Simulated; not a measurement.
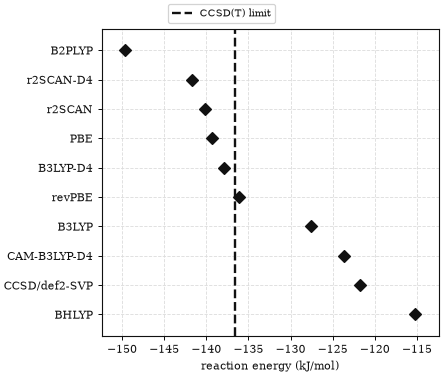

Electronic reaction energy of CH₃Cl₃Ti ([CH3][Ti]([Cl])([Cl])[Cl]) + CH₄Se (C[SeH]) → CH₃Cl₃SeTi (C[Se][Ti]([Cl])([Cl])[Cl]) + CH₄ (C) (SMILES in brackets) at several levels (functionals in def2-TZVPP unless a basis is named), isolated molecules at PBE0-D4 triple-zeta geometries, minima by their frequencies, no zero-point or thermal terms. The line is frozen-core CCSD(T) at the basis limit (MP2 extrapolated from triple and quadruple zeta, plus CCSD(T) less MP2 in a smaller set). B2PLYP holds a correlation term that converges slowly with the basis, so part of the distance to the limit is basis error. No dispersion term is added to B2PLYP, r2SCAN, PBE, revPBE, B3LYP and BHLYP. The distance of CCSD/def2-SVP to the limit includes basis error.

Which level comes closest to the line (CCSD(T) limit), and which misses most?

Closest revPBE (−136.1 kJ/mol), against −136.6 kJ/mol; farthest BHLYP (−115.2 kJ/mol).

What do zero-point energy and temperature add?

Zero-point change 9.5 kJ/mol; at 298.15 K and 1 bar the CCSD(T) limit plus thermal terms gives an enthalpy of reaction of −124.4 and a free energy of −120.8 kJ/mol (harmonic PBE0-D4 modes, ideal gas).

Known limits of this run: no scalar relativity up to krypton; outer-core shells are correlated without core-valence functions, which makes the correlated values less sure.
